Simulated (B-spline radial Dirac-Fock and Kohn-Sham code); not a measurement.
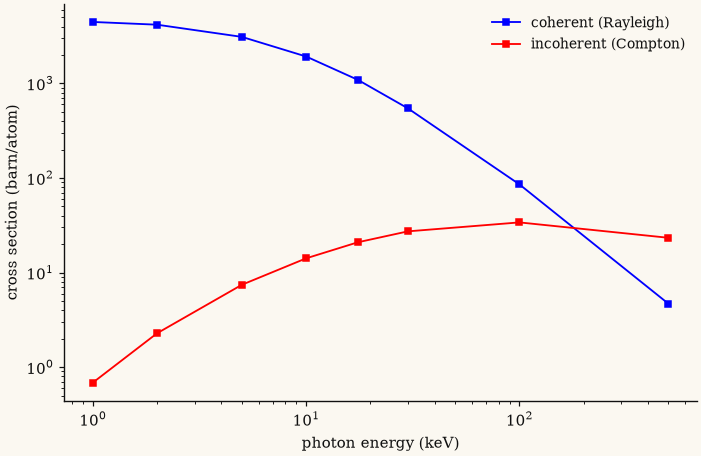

Coherent and incoherent photon scattering cross sections against photon energy, computed at the marked points and joined by straight lines. The figure is for Fr⁴⁺, configuration [Xe] 4f14 5d10 6s2 6p3. Computed with a B-spline radial atomic code: Thomson × f² and Klein–Nishina × S on Dirac–Fock densities, without anomalous dispersion.

Where does Compton scattering overtake Rayleigh scattering?

Between 100 keV and 500 keV.

What are the two cross sections at 30.00 keV?

Coherent 546 b, incoherent 27.3 b.
